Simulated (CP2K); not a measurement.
# PM6 run of CH5FO2Si2 (SMILES O=C([SiH3])O[SiH2]F)

What is the energy change on altering one bond length of CH5FO2Si2 at PM6? 

The calculation is run with CP2K 2026.2.

3 further runs of the same task are left out: 3 set aside as unsound or not needed.

### 1 The molecule

The species is CH5FO2Si2 (11 atoms), meant as a singlet with charge 0. SMILES: `O=C([SiH3])O[SiH2]F`. The shape comes from a force field and isn't a relaxed structure. This is one conformer, not always the lowest.

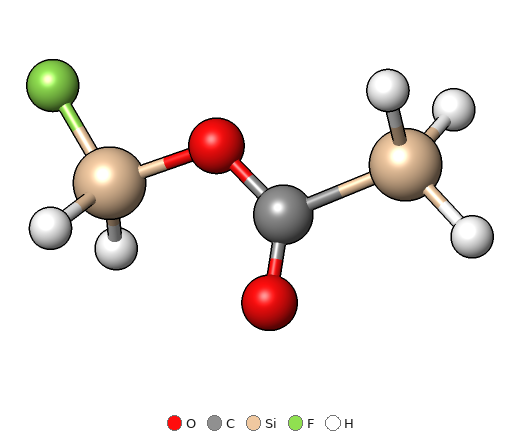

Viewed from a chosen angle; oxygen red, carbon grey, silicon light orange, fluorine green, hydrogen white.

### 2 Energy and gradient at PM6

Input file molecule.pdb:

```
HETATM    1 O    MOL A   1      -0.772  -1.465  -0.365  1.00  0.00           O
HETATM    2 C    MOL A   1      -0.193  -0.376  -0.435  1.00  0.00           C
HETATM    3 Si   MOL A   1       0.293   0.241  -2.166  1.00  0.00          SI
HETATM    4 O    MOL A   1       0.252   0.405   0.619  1.00  0.00           O
HETATM    5 Si   MOL A   1      -0.194  -0.011   2.167  1.00  0.00          SI
HETATM    6 F    MOL A   1       0.406   1.157   3.132  1.00  0.00           F
HETATM    7 H    MOL A   1      -0.215   1.591  -2.431  1.00  0.00           H
HETATM    8 H    MOL A   1      -0.081  -0.647  -3.257  1.00  0.00           H
HETATM    9 H    MOL A   1       1.812   0.380  -2.215  1.00  0.00           H
HETATM   10 H    MOL A   1       0.436  -1.294   2.578  1.00  0.00           H
HETATM   11 H    MOL A   1      -1.677  -0.038   2.393  1.00  0.00           H
END
```

Input file molecule.inp:

```
&FORCE_EVAL
  METHOD Quickstep
  &DFT
    &QS
      METHOD PM6
      EPS_DEFAULT 1.0E-10
      &SE
        &COULOMB
          CUTOFF [angstrom] 50
          RC_RANGE [angstrom] 0
        &END COULOMB
        &EXCHANGE
          CUTOFF [angstrom] 50
          RC_RANGE [angstrom] 0
        &END EXCHANGE
      &END SE
    &END QS
    &POISSON
      PERIODIC NONE
      POISSON_SOLVER ANALYTIC
    &END POISSON
    &SCF
      SCF_GUESS ATOMIC
      EPS_SCF 1.0E-07
      MAX_SCF 150
      ADDED_MOS 4
      &DIAGONALIZATION
        ALGORITHM STANDARD
      &END DIAGONALIZATION
      &MIXING
        METHOD DIRECT_P_MIXING
        ALPHA 0.4
      &END MIXING
    &END SCF
    &PRINT
      &MOMENTS
        PERIODIC F
        REFERENCE COM
        MAX_MOMENT 1
      &END MOMENTS
      &MO ON
        ENERGIES T
        OCCUPATION_NUMBERS T
        NDIGITS 6
        &EACH
          QS_SCF 0
        &END EACH
        ADD_LAST NUMERIC
      &END MO
      &HIRSHFELD OFF
      &END HIRSHFELD
    &END PRINT
  &END DFT
  &SUBSYS
    &CELL
      ABC 19.5 19.1 22.4
      PERIODIC NONE
    &END CELL
    &TOPOLOGY
      COORD_FILE_NAME molecule.pdb
      COORD_FILE_FORMAT PDB
      CONN_FILE_FORMAT OFF
      &CENTER_COORDINATES
      &END CENTER_COORDINATES
    &END TOPOLOGY
  &END SUBSYS
  &PRINT
    &FORCES ON
    &END FORCES
  &END PRINT
&END FORCE_EVAL

&GLOBAL
  PROJECT molecule
  RUN_TYPE ENERGY_FORCE
  PRINT_LEVEL MEDIUM
&END GLOBAL
```

On the command line:

```sh
$ OMP_NUM_THREADS=1 cp2k.psmp -i molecule.inp -o molecule.out
```

Output:

```text
CP2K| version string:                                       CP2K version 2026.2
[...]
 GLOBAL| Method name                                                        CP2K
[...]
 GLOBAL| Run type                                                   ENERGY_FORCE
[...]
                             - Atoms:                                         11
[...]
                             - Spherical basis functions:                     39
[...]
 Number of electrons:                                                         36
[...]
     1 P_Mix/Diag. 0.40E+00    0.0     0.80886798       -44.0156430204 -4.40E+01
[...]
    20 DIIS/Diag.  0.56E-07    0.0     0.00000009       -51.1696427647 -1.92E-13
  *** SCF run converged in    20 steps ***
  Core-core repulsion energy [eV]:                           2616.83408870273615
  Core Hamiltonian energy [eV]:                             -2301.90350155660008
  Two-electron integral energy [eV]:                        -3414.65475643719947
  Electronic energy [eV]:                                   -4009.23087977519936
  Total energy [eV]:                                        -1392.39679107246343
  Atomic reference energy [eV]:                              1384.79726068263108
  Heat of formation [kcal/mol]:                              -175.24934793967464
[...]
 SE_DIPOLE| Moment [Debye]          0.11561008      -0.14963081       2.71697536
 SE_DIPOLE| Derivative [a.u.]       0.00000000       0.00000000       0.00000000
 ENERGY| Total FORCE_EVAL ( QS ) energy [hartree]            -51.169642764676290
 FORCES| Atomic forces [hartree/bohr]
 FORCES|   Atom     x               y               z               |f|
 FORCES|      1  1.21588676E-02  2.62642956E-02  2.03055284E-02   3.53548550E-02
 FORCES|      2 -9.49424887E-03 -2.53482973E-02 -2.52929576E-02   3.70460611E-02
 FORCES|      3  3.67054677E-02  2.55872091E-02 -3.30138317E-02   5.56049433E-02
 FORCES|      4 -1.13436624E-02 -1.71032694E-02 -1.27656263E-02   2.41694376E-02
 FORCES|      5 -7.47850921E-03 -8.76753098E-05  6.65896813E-02   6.70083684E-02
 FORCES|      6 -7.99242627E-03 -1.56809416E-02 -1.41700347E-02   2.25955900E-02
 FORCES|      7 -7.16689954E-03  2.10881500E-03  3.65066146E-03   8.31497918E-03
 FORCES|      8 -6.98661774E-03 -8.45646924E-03  7.72462877E-04   1.09964266E-02
 FORCES|      9 -1.28615553E-02 -4.83122420E-03  5.32119111E-03   1.47334791E-02
 FORCES|     10 -2.73702258E-03  1.34683855E-02 -5.14041925E-03   1.46735344E-02
 FORCES|     11  1.71966066E-02  4.07917183E-03 -6.25665569E-03   1.87485642E-02
 FORCES| Sum    -4.26741975E-16  6.03683770E-16  8.32667268E-16
 FORCES| Total atomic force                                       1.11349791E-15
[...]
```

It took 0.3 s on 1 thread of Arm Neoverse V1, shared host.

### 3 The distorted shape at the same level

Changes to molecule.pdb since step 2:

```diff
@@ -1,2 +1,2 @@
-HETATM    1 O    MOL A   1      -0.772  -1.465  -0.365  1.00  0.00           O
+HETATM    1 O    MOL A   1      -0.715  -1.356  -0.372  1.00  0.00           O
 HETATM    2 C    MOL A   1      -0.193  -0.376  -0.435  1.00  0.00           C
```

Input file calc.inp:

```
&global
 project_name calc
 run_type ENERGY_FORCE
 print_level MEDIUM
&end global

&force_eval
 method Quickstep
 &dft
  charge 0
  multiplicity 1
  ! Quickstep
  &qs
   method PM6
   eps_default 1.0E-10
   &se
    &coulomb
     cutoff [angstrom] 50
     rc_range [angstrom] 0
    &end coulomb
    &exchange
     cutoff [angstrom] 50
     rc_range [angstrom] 0
    &end exchange
   &end se
  &end qs
  &poisson
   periodic NONE
   poisson_solver ANALYTIC
  &end poisson
  &scf
   scf_guess ATOMIC
   eps_scf 1.0E-07
   max_scf 150
   added_mos 4
   &diagonalization
    algorithm STANDARD
   &end diagonalization
   &mixing
    method DIRECT_P_MIXING
    alpha 0.4
   &end mixing
  &end scf
  ! extra output
  &print
   &moments
    periodic F
    reference COM
    max_moment 1
   &end moments
   &mo ON
    energies T
    occupation_numbers T
    ndigits 6
    &each
     qs_scf 0
    &end each
    add_last NUMERIC
   &end mo
   &hirshfeld OFF
   &end hirshfeld
  &end print
 &end dft
 &subsys
  ! vacuum box
  &cell
   abc [angstrom] 19.5 18.9 22.4
   periodic NONE
  &end cell
  &topology
   coord_file_name molecule.pdb
   coord_file_format PDB
   conn_file_format OFF
   &center_coordinates
   &end center_coordinates
  &end topology
 &end subsys
 &print
  &forces ON
  &end forces
 &end print
&end force_eval
```

On the command line:

```sh
$ OMP_NUM_THREADS=1 cp2k.psmp -i calc.inp -o calc.out
```

Output:

```text
CP2K| version string:                                       CP2K version 2026.2
[...]
 GLOBAL| Method name                                                        CP2K
[...]
 GLOBAL| Run type                                                   ENERGY_FORCE
[...]
                             - Atoms:                                         11
[...]
                             - Spherical basis functions:                     39
[...]
 Number of electrons:                                                         36
[...]
     1 P_Mix/Diag. 0.40E+00    0.0     0.81440075       -43.8096057709 -4.38E+01
[...]
    19 DIIS/Diag.  0.15E-07    0.0     0.00000003       -51.1510341397 -3.55E-14
  *** SCF run converged in    19 steps ***
  Core-core repulsion energy [eV]:                           2648.18526723918512
  Core Hamiltonian energy [eV]:                             -2304.39838189063084
  Two-electron integral energy [eV]:                        -3471.35461996714457
  Electronic energy [eV]:                                   -4040.07569187420313
  Total energy [eV]:                                        -1391.89042463501823
  Atomic reference energy [eV]:                              1384.79726068263108
  Heat of formation [kcal/mol]:                              -163.57225956332482
[...]
 SE_DIPOLE| Moment [Debye]          0.48218563       0.54019027       2.90967967
 SE_DIPOLE| Derivative [a.u.]       0.00000000       0.00000000       0.00000000
 ENERGY| Total FORCE_EVAL ( QS ) energy [hartree]            -51.151034139693643
 FORCES| Atomic forces [hartree/bohr]
 FORCES|   Atom     x               y               z               |f|
 FORCES|      1 -1.00906336E-01 -1.85075481E-01  3.36705636E-02   2.13468333E-01
 FORCES|      2  8.88854983E-02  1.59873160E-01 -5.25019588E-02   1.90306371E-01
 FORCES|      3  4.11423039E-02  3.30436399E-02 -3.84127641E-02   6.52695316E-02
 FORCES|      4 -3.56825566E-03 -1.88206496E-03  8.30724342E-03   9.23498296E-03
 FORCES|      5 -4.43860214E-03  4.52786972E-03  6.54162006E-02   6.57227669E-02
 FORCES|      6 -8.20394482E-03 -1.59373263E-02 -1.36432702E-02   2.25264712E-02
 FORCES|      7 -7.23682207E-03  2.42199315E-03  2.84267382E-03   8.14361339E-03
 FORCES|      8 -7.35273982E-03 -9.10591026E-03  9.16722951E-04   1.17397089E-02
 FORCES|      9 -1.24308296E-02 -4.86958645E-03  4.63419031E-03   1.41320245E-02
 FORCES|     10 -3.07795718E-03  1.32866000E-02 -5.06623050E-03   1.45490292E-02
 FORCES|     11  1.71876847E-02  3.71710660E-03 -6.16337105E-03   1.86338544E-02
 FORCES| Sum    -6.31439345E-16 -1.63757896E-15  1.55431223E-15
 FORCES| Total atomic force                                       2.34441187E-15
[...]
```

Run time: 0.28 s. Hardware: 1 thread of Arm Neoverse V1, shared host.

### 4 Outcome

At PM6:

| quantity | value |
| --- | --- |
| first shape: total energy | -51.16964 Eh |
| first shape: dipole moment | 2.72 D |
| first shape: HOMO energy | -10.56 eV |
| first shape: LUMO energy | -0.83 eV |
| first shape: HOMO–LUMO gap | 9.74 eV |
| first shape: heat of formation at this unrelaxed shape | -175.2 kcal/mol |
| first shape: largest force on an atom | 3.446 eV/Å |
| distorted shape: total energy | -51.15103 Eh |
| distorted shape: dipole moment | 3.00 D |
| distorted shape: HOMO energy | -10.55 eV |
| distorted shape: LUMO energy | -0.67 eV |
| distorted shape: HOMO–LUMO gap | 9.88 eV |
| distorted shape: heat of formation at this unrelaxed shape | -163.6 kcal/mol |
| distorted shape: largest force on an atom | 10.977 eV/Å |
| energy change with the O1–C2 bond shortened from 1.235 to 1.112 Å | 0.506 eV |

**Reading.** With the O1–C2 bond shortened from 1.235 to 1.112 Å the energy rises by 0.51 eV (11.7 kcal/mol). The first shape isn't relaxed at this level, so the change isn't measured from a minimum. The largest force (first shape) is 3.45 eV/Å: the shape isn't a stationary point for this species at this level.
